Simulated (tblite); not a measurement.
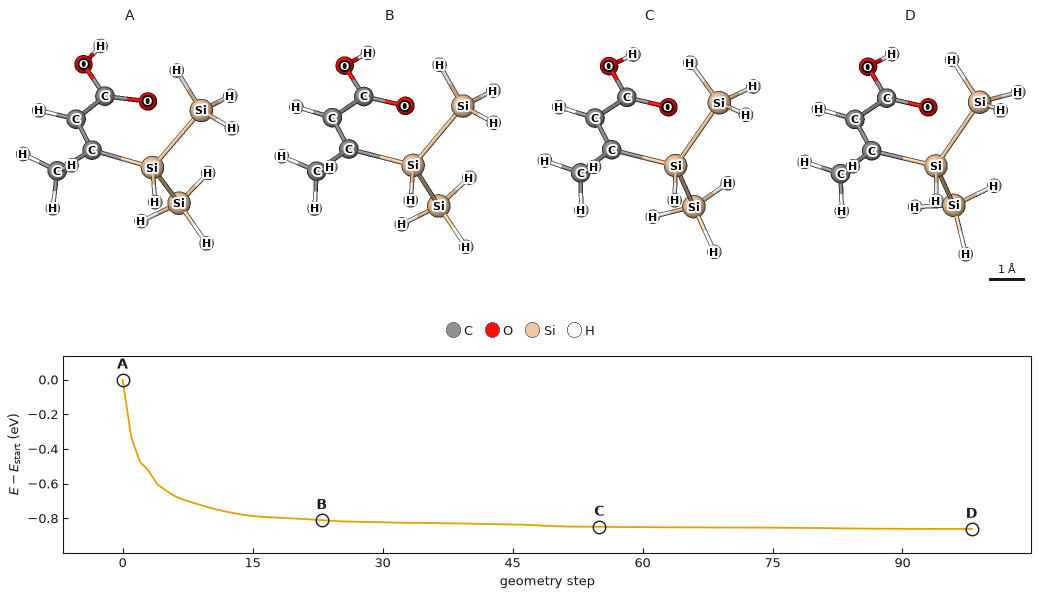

Frames of a relaxation of C4H12O2Si3, marked on the history of the run. The picture is a ball-and-stick view, seen from a free direction.

All numbers below come from GFN2-xTB geometry optimisation, gas phase in tblite. 

### What happens along the run?

Over 98 geometry steps the energy falls by 0.861 eV. The largest move after the best rigid fit is that of an H atom, 0.79 Å. Largest moves by element: H 0.79 Å, Si 0.27 Å, O 0.25 Å, C 0.15 Å. Near-neighbour distances that change, for instance: O–Si 2.809 → 2.490 Å, Si–Si 2.205 → 2.321 Å, C–Si 1.808 → 1.898 Å, Si–Si 2.232 → 2.321 Å. Among the angles between lasting bonds that change: C–O–H 124.0° → 109.9°, Si–Si–Si 109.4° → 120.8°, C–Si–H 105.4° → 98.9°. Among other motions, groups turn about Si–Si by about 25°. The run took 2 s on 1 thread of Arm Neoverse N1 (shared host). From step 0 to 23: an H atom moves most (0.33 Å), energy −0.810 eV. From step 23 to 55: an H atom moves most (0.39 Å), energy −0.038 eV. From step 55 to 98: an H atom moves most (0.33 Å), energy −0.012 eV.

```tsv
step	E − E(0), eV
0	0.0000
1	-0.3335
2	-0.4746
3	-0.5251
4	-0.6038
5	-0.6388
6	-0.6717
7	-0.6917
8	-0.7080
9	-0.7235
10	-0.7382
15	-0.7866
19	-0.7990
24	-0.8137
29	-0.8217
33	-0.8258
38	-0.8287
42	-0.8328
47	-0.8384
52	-0.8475
56	-0.8493
61	-0.8512
66	-0.8523
70	-0.8530
75	-0.8538
79	-0.8552
84	-0.8584
89	-0.8600
93	-0.8607
98	-0.8611
```
